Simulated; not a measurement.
# Simulated STM of Sc2CCl2 MXene, 2 layers, AA, part 3 of 3

What would an STM show on Sc2CCl2 MXene, 2 layers, AA at several biases?

Plane-wave DFT, PBE-D3(BJ), built-in PAW (the session's first sound run).

So far. Step 3 (Band densities for the images): Over the biases and setpoints the corrugation runs from 0.030 to 0.66 Å. Step 4 (Another functional: hamiltonian.xc = "rpbe"): The gap is 0.88 eV.

## 5. Another functional: hamiltonian.xc = "lda"

This step: plane-wave DFT, LDA, built-in PAW; Tersoff-Hamann images, but for the change named below.

The geometry is kept and the functional is LDA; other changes against the main runs: but for the change named below files and no dispersion term, which doesn't act on the electrons.

input.yaml

```yaml
crystal:
  lattice:
    - [3.4117079454, 0.0, 0.0]
    - [-1.7058539727, 2.954625751, 0.0]
    - [0.0, 0.0, 31.6534941689]
  atoms:
    - { symbol: Cl, position: [0.3333333333, 0.6666666667, 0.2685327552] }
    - { symbol: Sc, position: [0.6666666667, 0.3333333333, 0.3213060294] }
    - { symbol: C, position: [0.0, 0.0, 0.3600274963] }
    - { symbol: Sc, position: [0.3333333333, 0.6666666667, 0.3987525058] }
    - { symbol: Cl, position: [0.6666666667, 0.3333333333, 0.4513252579] }
    - { symbol: Cl, position: [0.3333333333, 0.6666666667, 0.5486747421] }
    - { symbol: Sc, position: [0.6666666667, 0.3333333333, 0.6012474942] }
    - { symbol: C, position: [0.0, 0.0, 0.6399725037] }
    - { symbol: Sc, position: [0.3333333333, 0.6666666667, 0.6786939706] }
    - { symbol: Cl, position: [0.6666666667, 0.3333333333, 0.7314672448] }
kpoints:
  mp_grid: { grid: [24, 24, 1] }
hamiltonian:
  xc: lda
scf:
  occupations: { method: fermi_dirac, width: 0.05 }
  convergence: { dr2_threshold: 1.0e-09 }
  n_extra_bands: 18
efield:
  axis: 3
  dipole_correction: true
  ramp_position: 0.97
  ramp_width: 0.06
output:
  band_densities: [{ e_range: [-1.5, 0] }, { e_range: [0, 1.5] }]
  write_potential: true
  write_density: true
  volumetric_format: npy
```

Command:

```sh
dft run input.yaml --threads 4 --pin off --max-ram 6144MiB --backend cpu --events-out ev --progress --plain --runs-dir out
```

Numbers of over 12 decimals in the logs are rounded to 6 here.

The log of the run:

```text
[...]
Crystal: 10 atoms, lattice volume = 319.077 Å³
Basis set: ecut = 420 eV, 6237 PW (Γ)
Bands: 58, of which v1, the nominal top of the filled ones, is band 40 counted from 1 (39 counted from 0)
Symmetry: 6 space group operations
k-points: 61 of 576 (time reversal used)
[...]
SCF iter   1: F=—  HF=-13034.534759 eV  |F-HF|=—  |Δ(HF+E_count)|=         —  Δρ=5.29e-3  dr2=1.93e-1  ethr=1.77e-3  p=0.000 e·Å  D=1.56e-13 V/Å  ΔV_dip=-0.00 eV  dr2_dipole=3.32e-8  V_vac-E_F(+/−)=6.30/6.30 eV  ⟨swp⟩=6.1  Hψ=14355  notcnv=0  defer=264
[...]
SCF iter  12: F=-13034.498074 eV  HF=-13034.498074 eV  |F-HF|=1.44e-10  |Δ(HF+E_count)|=  9.06e-10  Δρ=2.86e-7  dr2=3.85e-10  ethr=1.25e-12  p=0.000 e·Å  D=2.46e-7 V/Å  ΔV_dip=-0.00 eV  dr2_dipole=7.71e-12  V_vac-E_F(+/−)=5.79/5.79 eV  ⟨swp⟩=12.7  Hψ=15292  notcnv=0
SCF 1 converged in 12 iterations: F = -13034.498074 eV  dr2 = 3.85e-10
[...]
SCF converged after 12 iterations
Free energy (F): -13034.498074 eV
[...]
Internal energy: -13034.498031 eV  (E = F + TS)
E sigma→0 (E₀):  -13034.498052 eV
Entropy (-TS):   -0.000043 eV (-0.004 meV/atom)
Fermi energy:    1.721999 eV
Dipole field:    D = -0.000003 V/Å  (p = -0.000005 e·Å, saw-weighted, corrected)
Work function:   Φ+ = 5.7931 eV   Φ− = 5.7930 eV
[...]
--- Band table (eV; the first three rows and the last of 61) ---
  k-point 0: bands = [... 36 lower, 1.3288, 1.3288, 1.3417, 1.3417, 3.7576, 3.7576, 3.7612, 3.7612, ... 14 higher]
  k-point 1: bands = [... 36 lower, 1.2657, 1.2718, 1.3115, 1.3246, 3.7274, 3.7316, 3.7880, 3.7923, ... 14 higher]
  k-point 2: bands = [... 36 lower, 1.0863, 1.1042, 1.2657, 1.2788, 3.6251, 3.6319, 3.8751, 3.8805, ... 14 higher]
  k-point 60: bands = [... 36 lower, -0.1630, -0.1630, 0.7530, 0.7615, 4.2150, 4.2972, 4.5902, 4.5902, ... 14 higher]
--- Band densities, each state counted as filled ---
  window                                       electrons  max residual (eV)  cut levels
  e_range: [-1.5, 0]                            8.597222             3.5e-6           0
  e_range: [0, 1.5]                             2.395833             3.8e-4           0
```

It took 36 s on 4 threads of Arm Neoverse V2, shared host; peak memory 1.5 GiB; 2.4 min of CPU time.

This step gave:

* dipole along the normal: -4.78e-6 e·Å
* decay constant at -1.5 V: 1.394 Å⁻¹
* decay constant at +1.5 V: 1.280 Å⁻¹

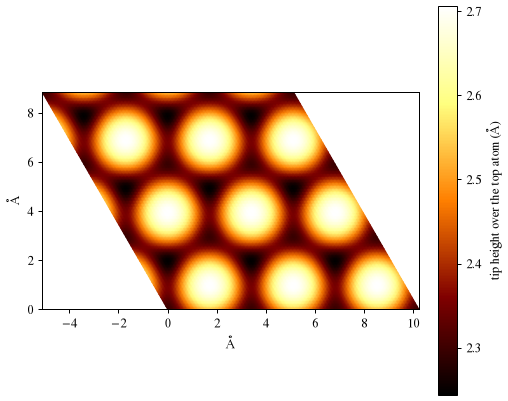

Tip height over the top atom over a1 and a2. Constant current at the density 7.183e-05 e/Å^3, sample bias -1.5 V. The cell is repeated, with its origin at the lower left corner.

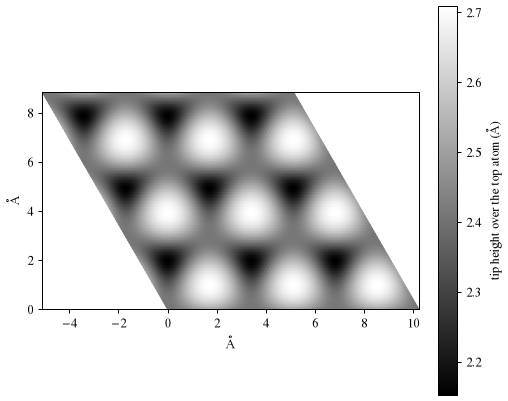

Tip height over the top atom over a1 and a2. Constant current at the density 3.527e-05 e/Å^3, sample bias +1.5 V. The cell is repeated, with its origin at the lower left corner.

The gap is 0.73 eV.

## 6. Varying the input

This step: plane-wave DFT, PBE-D3(BJ), built-in PAW; Tersoff-Hamann images.

A run with a changed input: it repeats the earlier run that gave the images with kpoints.mp_grid.grid from [24, 24, 1] to [5, 5, 1]; its output block differs too.

input.yaml, as its differences from that of step 5:

```diff
@@ -17,5 +17,6 @@
 kpoints:
-  mp_grid: { grid: [24, 24, 1] }
+  mp_grid: { grid: [5, 5, 1] }
 hamiltonian:
-  xc: lda
+  xc: pbe
+  dispersion: d3bj
 scf:
```

The log of the run:

```text
[...]
Crystal: 10 atoms, lattice volume = 319.077 Å³
Basis set: ecut = 420 eV, 6237 PW (Γ)
Bands: 58, of which v1, the nominal top of the filled ones, is band 40 counted from 1 (39 counted from 0)
Symmetry: 6 space group operations
k-points: 5 of 25 (time reversal used)
[...]
SCF iter   1: F=—  HF=-13381.361596 eV  |F-HF|=—  |Δ(HF+E_count)|=         —  Δρ=2.93e-3  dr2=8.22e-2  ethr=1.77e-3  p=0.000 e·Å  D=1.56e-13 V/Å  ΔV_dip=-0.00 eV  dr2_dipole=1.09e-7  V_vac-E_F(+/−)=5.97/5.97 eV  ⟨swp⟩=6.2  Hψ=1185  notcnv=0  defer=20
[...]
SCF iter  12: F=-13381.352129 eV  HF=-13381.352129 eV  |F-HF|=2.00e-10  |Δ(HF+E_count)|=  2.44e-10  Δρ=1.91e-7  dr2=2.25e-10  ethr=1.25e-12  p=0.000 e·Å  D=3.26e-7 V/Å  ΔV_dip=-0.00 eV  dr2_dipole=1.39e-11  V_vac-E_F(+/−)=5.49/5.49 eV  ⟨swp⟩=13.2  Hψ=1124  notcnv=0
SCF 1 converged in 12 iterations: F = -13381.352129 eV  dr2 = 2.25e-10
[...]
SCF converged after 12 iterations
Free energy (F): -13381.352129 eV
[...]
Internal energy: -13381.352092 eV  (E = F + TS)
E sigma→0 (E₀):  -13381.352110 eV
Entropy (-TS):   -0.000037 eV (-0.004 meV/atom)
Fermi energy:    2.056817 eV
Dipole field:    D = -0.000004 V/Å  (p = -0.000006 e·Å, saw-weighted, corrected)
Work function:   Φ+ = 5.4874 eV   Φ− = 5.4873 eV
[...]
--- Band table (eV; the first three rows and the last of 5) ---
  k-point 0: bands = [... 36 lower, 1.5912, 1.5912, 1.6031, 1.6031, 4.1024, 4.1024, 4.1058, 4.1058, ... 14 higher]
  k-point 1: bands = [... 36 lower, 0.7741, 0.8551, 1.3783, 1.3871, 3.4089, 3.4381, 4.6676, 4.6752, ... 14 higher]
  k-point 2: bands = [... 36 lower, 0.8339, 0.8665, 1.3046, 1.3116, 2.5510, 2.5960, 5.4407, 5.4786, ... 14 higher]
  k-point 4: bands = [... 36 lower, 0.5284, 0.5306, 0.9708, 0.9825, 3.6122, 3.6633, 5.2382, 5.2414, ... 14 higher]
--- Band densities, each state counted as filled ---
  window                                       electrons  max residual (eV)  cut levels
  e_range: [-1.5, 0]                            8.080000             3.5e-6           0
  e_range: [0, 1.5]                             1.920000             1.4e-4           0
```

The job ended after 3.1 s (4 threads; peak memory 0.7 GiB; 12 s of CPU time).

```csv
quantity,this run,earlier run,difference
decay constant at -1.5 V (Å⁻¹),1.378,1.365,0.012
"corrugation at -1.5 V, setpoint from 2.5 Å (Å)",0.4974,0.4855,0.012
decay constant at +1.5 V (Å⁻¹),1.148,1.254,-0.11
"corrugation at +1.5 V, setpoint from 2.5 Å (Å)",0.4571,0.6073,-0.15
```

What moves beyond 0.01 in its unit (for the dipole 0.5 % and 5e-5 e·Å, for corrugations under 0.1 Å a tenth of their size): corrugation at +1.5 V, setpoint from 2.5 Å (-0.15 Å), decay constant at +1.5 V (-0.106 Å⁻¹), decay constant at -1.5 V (+0.0124 Å⁻¹) and corrugation at -1.5 V, setpoint from 2.5 Å (+0.0119 Å).

The change shows in the results, which are not taken further.

## 7. Varying the input: scf.lower_state_search = "light"

Another changed input: it repeats the earlier run that gave the images with scf.lower_state_search to light; its output block differs too.

input.yaml, as its differences from that of step 6:

```diff
@@ -17,3 +17,3 @@
 kpoints:
-  mp_grid: { grid: [5, 5, 1] }
+  mp_grid: { grid: [24, 24, 1] }
 hamiltonian:
@@ -25,2 +25,3 @@
   n_extra_bands: 18
+  lower_state_search: light
 efield:
```

The log of the run:

```text
[...]
Crystal: 10 atoms, lattice volume = 319.077 Å³
Basis set: ecut = 420 eV, 6237 PW (Γ)
Bands: 58, of which v1, the nominal top of the filled ones, is band 40 counted from 1 (39 counted from 0)
Symmetry: 6 space group operations
k-points: 61 of 576 (time reversal used)
[...]
SCF iter   1: F=—  HF=-13381.403208 eV  |F-HF|=—  |Δ(HF+E_count)|=         —  Δρ=2.65e-3  dr2=7.49e-2  ethr=1.77e-3  p=0.000 e·Å  D=1.56e-13 V/Å  ΔV_dip=-0.00 eV  dr2_dipole=2.66e-8  V_vac-E_F(+/−)=6.00/6.00 eV  ⟨swp⟩=6.0  Hψ=14135  notcnv=0  defer=318
[...]
SCF iter  12: F=-13381.394224 eV  HF=-13381.394224 eV  |F-HF|=5.82e-11  |Δ(HF+E_count)|=  1.38e-10  Δρ=1.39e-7  dr2=8.99e-11  ethr=1.25e-12  p=0.000 e·Å  D=3.82e-8 V/Å  ΔV_dip=-0.00 eV  dr2_dipole=1.57e-12  V_vac-E_F(+/−)=5.52/5.52 eV  ⟨swp⟩=12.8  Hψ=13270  notcnv=0
SCF 1 converged in 12 iterations: F = -13381.394224 eV  dr2 = 8.99e-11
[...]
SCF converged after 12 iterations
Free energy (F): -13381.394224 eV
[...]
Internal energy: -13381.394206 eV  (E = F + TS)
E sigma→0 (E₀):  -13381.394215 eV
Entropy (-TS):   -0.000018 eV (-0.002 meV/atom)
Fermi energy:    2.027265 eV
Dipole field:    D = -0.000001 V/Å  (p = -0.000002 e·Å, saw-weighted, corrected)
Work function:   Φ+ = 5.5156 eV   Φ− = 5.5156 eV
[...]
--- Band table (eV; the first three rows and the last of 61) ---
  k-point 0: bands = [... 36 lower, 1.5840, 1.5840, 1.5958, 1.5958, 4.1058, 4.1058, 4.1091, 4.1091, ... 14 higher]
  k-point 1: bands = [... 36 lower, 1.5237, 1.5291, 1.5678, 1.5798, 4.0752, 4.0791, 4.1354, 4.1393, ... 14 higher]
  k-point 2: bands = [... 36 lower, 1.3508, 1.3674, 1.5247, 1.5367, 3.9727, 3.9790, 4.2205, 4.2256, ... 14 higher]
  k-point 60: bands = [... 36 lower, 0.0949, 0.0949, 1.0137, 1.0214, 4.5619, 4.6355, 4.9149, 4.9149, ... 14 higher]
--- Band densities, each state counted as filled ---
  window                                       electrons  max residual (eV)  cut levels
  e_range: [-1.5, 0]                            8.451389             4.0e-6           0
  e_range: [0, 1.5]                             2.270833             4.9e-4           0
```

Wall time 34 s (4 threads); peak memory 1.5 GiB; 2.3 min of CPU time.

This step gave:

- dipole along the normal: -2.29e-6 e·Å
- decay constant at -1.5 V: 1.365 Å⁻¹
- decay constant at +1.5 V: 1.254 Å⁻¹

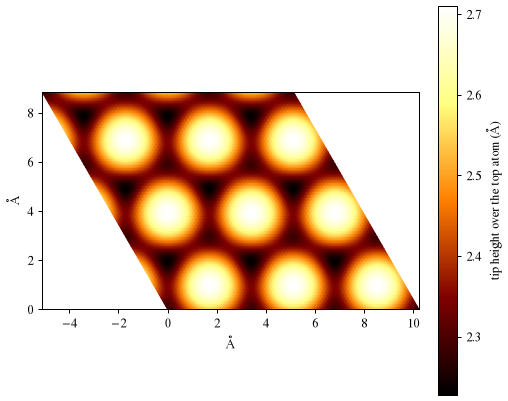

Tip height over the top atom over a1 and a2. Constant current at the density 7.133e-05 e/Å^3, sample bias -1.5 V. The cell is repeated, with its origin at the lower left corner.

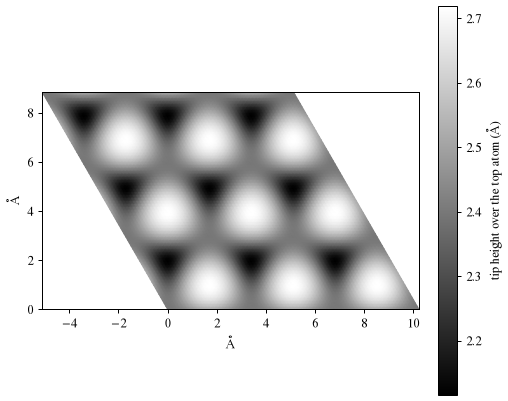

Tip height over the top atom over a1 and a2. Constant current at the density 3.471e-05 e/Å^3, sample bias +1.5 V. The cell is repeated, with its origin at the lower left corner.

```csv
quantity,this run,earlier run,difference
decay constant at -1.5 V (Å⁻¹),1.365,1.365,7.7e-8
"corrugation at -1.5 V, setpoint from 2.5 Å (Å)",0.4855,0.4855,-2.7e-9
decay constant at +1.5 V (Å⁻¹),1.254,1.254,3.1e-5
"corrugation at +1.5 V, setpoint from 2.5 Å (Å)",0.6073,0.6073,-1.5e-5
```

Nothing in the table moves by 0.01 in its unit.

## 8. Results

```json
{
  "filled states, sample bias -1 V, setpoint the mean density at 2.5 Å": "corrugation 0.18 Å, highest over Cl",
  "filled states, sample bias -1 V, setpoint the mean density at 4 Å": "corrugation 0.030 Å, highest over Cl",
  "filled states, sample bias -1.5 V, setpoint the mean density at 2.5 Å": "corrugation 0.49 Å, highest over Cl",
  "filled states, sample bias -1.5 V, setpoint the mean density at 4 Å": "corrugation 0.12 Å, highest over Cl",
  "filled states, sample bias -2.5 V, setpoint the mean density at 2.5 Å": "corrugation 0.60 Å, highest over Cl",
  "filled states, sample bias -2.5 V, setpoint the mean density at 4 Å": "corrugation 0.17 Å, highest over Cl",
  "empty states, sample bias +1 V, setpoint the mean density at 2.5 Å": "corrugation 0.66 Å, highest over Cl",
  "empty states, sample bias +1 V, setpoint the mean density at 4 Å": "corrugation 0.34 Å, highest over Cl",
  "empty states, sample bias +1.5 V, setpoint the mean density at 2.5 Å": "corrugation 0.61 Å, highest over Cl",
  "empty states, sample bias +1.5 V, setpoint the mean density at 4 Å": "corrugation 0.22 Å, highest over Cl",
  "empty states, sample bias +2.5 V, setpoint the mean density at 2.5 Å": "corrugation 0.55 Å, highest over Cl",
  "empty states, sample bias +2.5 V, setpoint the mean density at 4 Å": "corrugation 0.12 Å, highest over Cl"
}
```

The bright spots lie over Cl in the filled states and over Cl in the empty states, with corrugations from 0.030 to 0.66 Å. Between 3 and 5 Å the density falls as exp(−2κz) with κ from 1.06 to 1.41 Å⁻¹, so the current drops by a factor of 8.3 to 17 per ångström. Biases count from the Fermi level of the run, which lies in the gap, so windows that don't reach a band edge give no image. The Tersoff-Hamann model takes an s-wave tip and leaves out forces between tip and sample. Images nearer than 3 Å are at the edge of what it can describe. The MXene's terminations sit over the metal atoms of its far layer; the site over carbon or nitrogen, which some compounds prefer, was not run.

[Logs are printed without paths, hosts, clocks, repeated set-up lines and the standing remarks that a program may print on its own settings, such as how far it seeks lower states.]

[Hosts, paths, dates, database ids (printed as entryN), source tags and the programs' standing remarks are cut or masked in the printed files.]
